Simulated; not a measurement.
Ga₅BSb₆ (12 atoms in the cell, total charge +4), run with an electronic-structure code.

```
crystal:
  lattice:
    - [4.2653054729, 0.0, 0.0]
    - [0.0, 4.2653054729, 0.0]
    - [0.0, 0.0, 18.3489905976]
  atoms:
    - { symbol: Ga, position: [0.0, 0.0, 0.8466734741] }
    - { symbol: Ga, position: [0.0, 0.0, 0.1533265259] }
    - { symbol: Ga, position: [0.5, 0.5, 0.3264964616] }
    - { symbol: Ga, position: [0.0, 0.0, 0.5] }
    - { symbol: Ga, position: [0.5, 0.5, 0.6735035384] }
    - { symbol: B, position: [0.5, 0.5, 0.0] }
    - { symbol: Sb, position: [0.5, 0.0, 0.0662896342] }
    - { symbol: Sb, position: [0.0, 0.5, 0.2397100779] }
    - { symbol: Sb, position: [0.5, 0.0, 0.4132310199] }
    - { symbol: Sb, position: [0.0, 0.5, 0.5867689801] }
    - { symbol: Sb, position: [0.5, 0.0, 0.7602899221] }
    - { symbol: Sb, position: [0.0, 0.5, 0.9337103658] }
basis:
  ecutwfc: 420
kpoints:
  mp_grid: { grid: [10, 10, 2] }
hamiltonian:
  xc: pbe
scf:
  occupations: { method: gaussian, width: 0.1 }
  max_iter: 50
output:
  forces: true
  eigenvalues: true
  stress: true
total_charge: 4
```

Run as:
```bash
dft run input.yaml --threads 1 --pin off --max-ram 2560MiB --backend cpu --events-out ev --progress --plain --runs-dir out
```

> How does the iteration go?

Converged, in 10 iterations. The residual falls at every step. The input holds a fault (a charge that the system can't hold). The SCF closed all the same, which doesn't make the results meaningful for the real system.

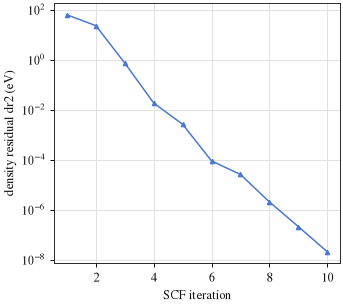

SCF iterations of a calculation: density residual dr2. The starting density is a sum of atomic densities corrected by a trained network.

Time and hardware: the run behind this (12 atoms in its input) took 95 s on one thread of Intel Xeon Platinum 8488C (Sapphire Rapids), with a peak memory of 1.2 GiB. The host was shared with other jobs. The program was a development build.
